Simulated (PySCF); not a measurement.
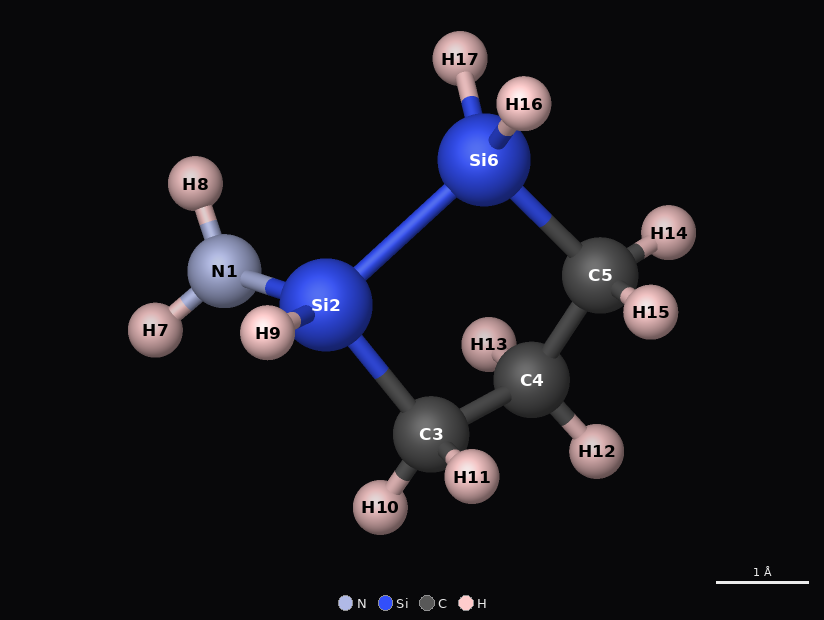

The computed structure is the end point of a PBE0-D3(BJ)/def2-SVP optimisation. No frequency run is at hand to confirm it as a minimum.

Question: Describe the coordination of atom 5.

Answer: C5 has 4 neighbours (C4 at 1.54, Si6 at 1.91, H14 at 1.10, H15 at 1.10 Å); the arrangement is tetrahedral.

Question: How are the neighbours of atom 4 arranged?

Answer: C4 has 4 neighbours (C3 at 1.54, C5 at 1.54, H12 at 1.10, H13 at 1.10 Å); the arrangement is tetrahedral.

Question: What is the geometry at C3?

Answer: C3 has 4 neighbours (Si2 at 1.90, C4 at 1.54, H10 at 1.10, H11 at 1.11 Å); the arrangement is tetrahedral.

Question: Which bond is the longest?

Answer: Si2–Si6, 2.343 Å.

Question: What is the dihedral angle C3–Si2–Si6–C5?

Answer: 4° in size, that is syn (eclipsed).

Cost: the PBE0-D3(BJ)/def2-SVP geometry optimisation behind this (17 atoms in its input) took 92 s of wall time on one thread (processor not recorded).
